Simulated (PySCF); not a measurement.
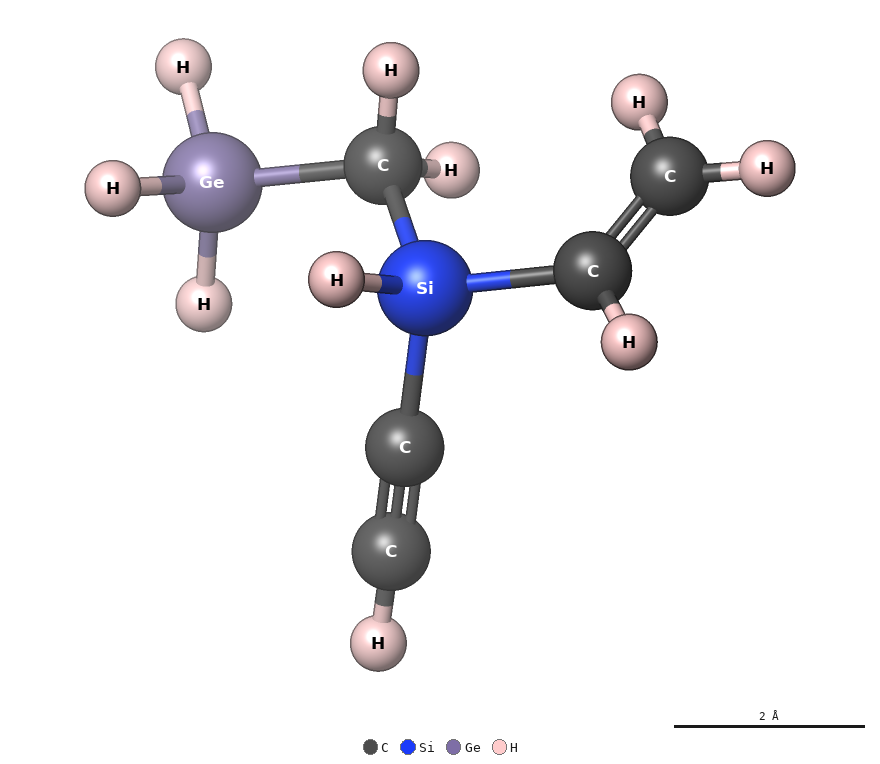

Depth is shown by fading: the farther an atom, the more it takes the colour of the background. Computed geometry: PBE0-D3(BJ)/def2-SVP optimisation. No frequency run is at hand to confirm it as a minimum. Masses are those of the most abundant isotopes; constants are for the rigid equilibrium geometry.

Classify the rotor and give the rotational constants (GHz).

Answer. An asymmetric top (C1): A = 1.95, B = 0.772, C = 0.587 GHz. Ray's parameter κ is −0.73, nearer the prolate limit.

Time and hardware: the PBE0-D3(BJ)/def2-SVP geometry optimisation behind this needed 4.4 min on one thread of Arm Neoverse V1. Shared host.
